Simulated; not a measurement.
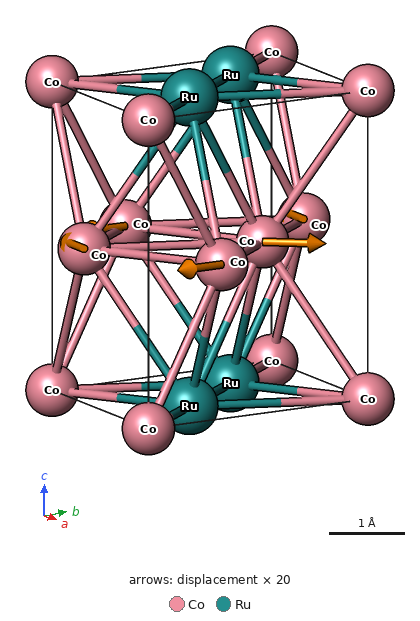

A relaxation of a crystal of Co2Ru (a generated structure, set up in P-62m) (coarse preliminary run). The starting structure is drawn; orange arrows show the displacements (the part carried along by the change of the cell is left out), magnified 20 times.

A ball-and-stick model of the cell of the calculation, seen slightly off an axis.

Method: DFT PBE, scalar-relativistic, plane waves, PAW. (plane-wave cutoff 420 eV; k-point mesh 6 × 6 × 4; occupations gaussian; smearing width 0.1 eV; collinear spin; cell and atoms relaxed; force threshold 0.04 eV/Å; at most 70 steps)

Q: Atoms of which element are displaced furthest, and by how much?

A: Cobalt: up to 0.045 Å, against 0.000 Å for ruthenium.

Q: What happened in the run?

A: The energy falls by 0.209 eV per cell of the calculation in 4 accepted moves (6 points after the start). Largest force component: 0.43 eV/Å at the start, 0.0034 eV/Å at the end. Pressure: 10.54 GPa at the start and −0.04 GPa at the end. At 2 points the geometry stayed and the basis and grid were re-selected for the new cell (energy shift of 3.4 meV per cell of the calculation at most each time). The largest moves relative to the cell, 0.045 Å, are those of Co atoms. Ru stays in place. The volume changes by +3.8 %, with a = b 4.353 → 4.476 Å (+2.8 %), c 4.181 → 4.102 Å (−1.9 %). Among the contacts that change: Co–Co 2.513 → 2.624 Å, Co–Ru 2.513 → 2.584 Å, Ru–Ru 2.513 → 2.584 Å, Co–Co 2.545 → 2.510 Å. The space group stays P-62m (No. 189). The program noted that the starting moments weren't kept.

Limits of the set-up: the k-point mesh may be coarse for a cell with partly filled bands.

The PBE cell relaxation behind this (6 atoms in its input) took 3.4 min of wall time on 4 threads of Intel Xeon at 2.5 GHz (Skylake/Cascade Lake), with a peak memory of 0.66 GiB. The command was `dft run input.yaml --threads 4 --pin off --max-ram 8192MiB --backend cpu --events-out ev --progress --plain --runs-dir out`. The host was shared with other jobs. The program was a development build.
